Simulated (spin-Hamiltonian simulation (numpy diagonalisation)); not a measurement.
# Magnetic moment of Mn⁴⁺ against temperature and field

Computed from a spin Hamiltonian for Mn⁴⁺ in a powder, as isolated centres without exchange between them. Spin S = 3/2; g = 1.9852; D = 8610 MHz. χ is taken as moment over field at 0.5 T.

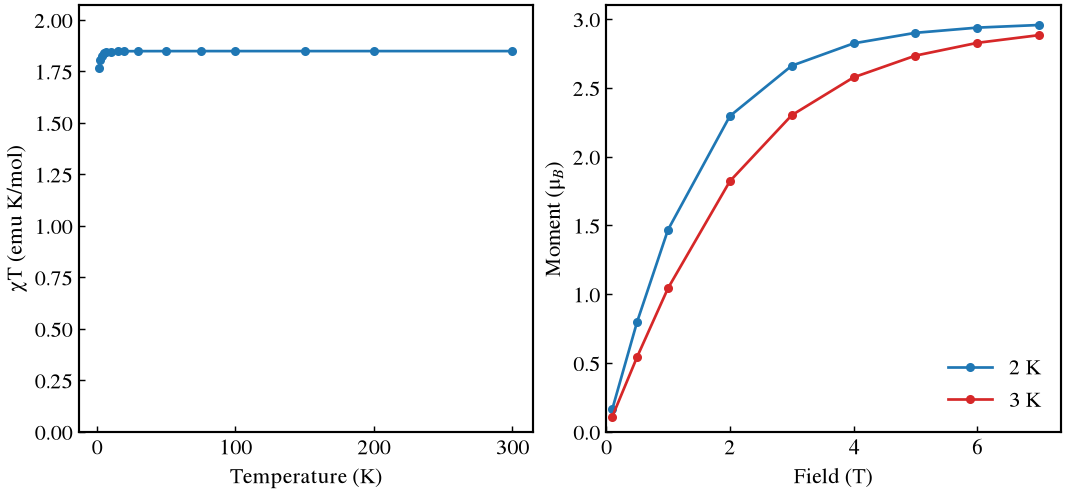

At 300 K χT is 1.848 emu K/mol, an effective moment of 3.84 μ_B. Free spins with S = 3/2 and these g values give the same: N_A μ_B² g² S(S + 1)/3k_B = 1.848. On cooling to 1.8 K it falls by 4.4 %. At 2 K and 7 T the moment is 2.96 μ_B, close to the saturation value g S = 2.98 μ_B.
